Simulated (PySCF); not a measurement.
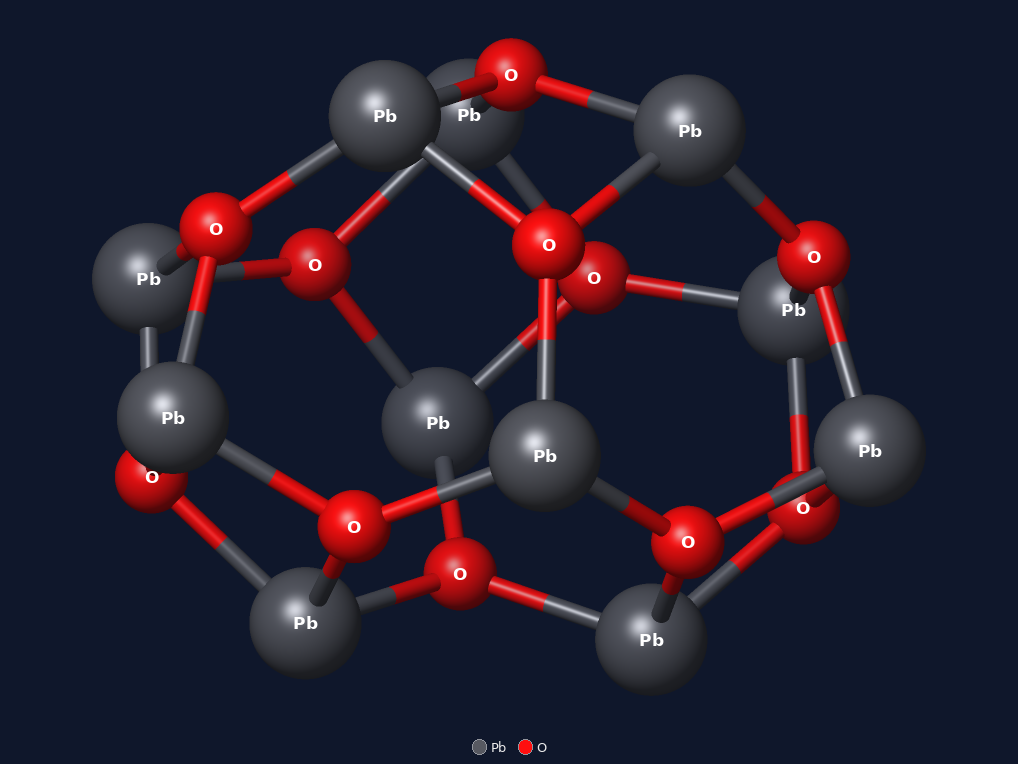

Computed geometry: GFN2-xTB optimisation. No frequency run is at hand to confirm it as a minimum. Level of theory: PBE/def2-SVP, gas phase, core potentials on Pb (PySCF 2.14.0). Excitations: vertical, linear response.

### What is the mean static polarisability?

484.0 bohr³.

### Give the lowest vertical singlet excitation at this level.

2.92 eV.

### What is the dipole moment?

0.28 D.

### Estimate the HOMO energy (Kohn–Sham orbital).

−4.97 eV.

The geometry is semi-empirical. Around Pb such bond lengths and angles can be off by a tenth of an ångström or more and by several degrees, and values that hang on the shape move with them.

The TDDFT PBE/def2-SVP run behind this (22 atoms in its input) needed 3 min of wall time on one thread of Arm Neoverse V1, with a peak memory of 0.64 GiB. The host was shared, so the time is rough.
